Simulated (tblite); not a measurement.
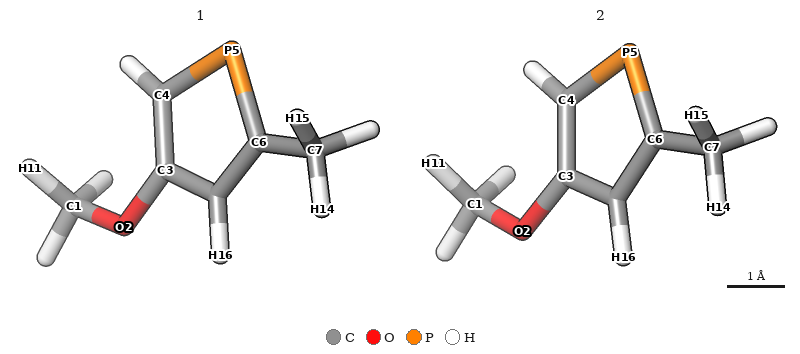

Two geometries of C6H8OP (charge −1), drawn at one scale. One is the start of a relaxation, the other its converged end. A stick model, seen from a free direction.

Level of theory: GFN2-xTB geometry optimisation, gas phase (tblite 0.8.0). 

Q: Which of the two is the end point?

A: Structure 2 is the relaxed one. The energy falls by 13.2 kcal/mol in 33 geometry steps. A C atom moves most after the best rigid fit: 0.15 Å. By element the largest moves are C 0.15 Å, H 0.15 Å, O 0.09 Å, P 0.06 Å. Some distances before and after: C–P 1.876 → 1.752 Å, C–C 1.468 → 1.402 Å, C–C 1.344 → 1.380 Å, C–O 1.378 → 1.409 Å. Among the angles between lasting bonds that change: C–C–P 105.1° → 112.1°, C–C–C 130.1° → 123.5°, P–C–C 106.1° → 112.0°. The run took 0.18 s on 1 thread of Arm Neoverse V2, with other jobs on the host.
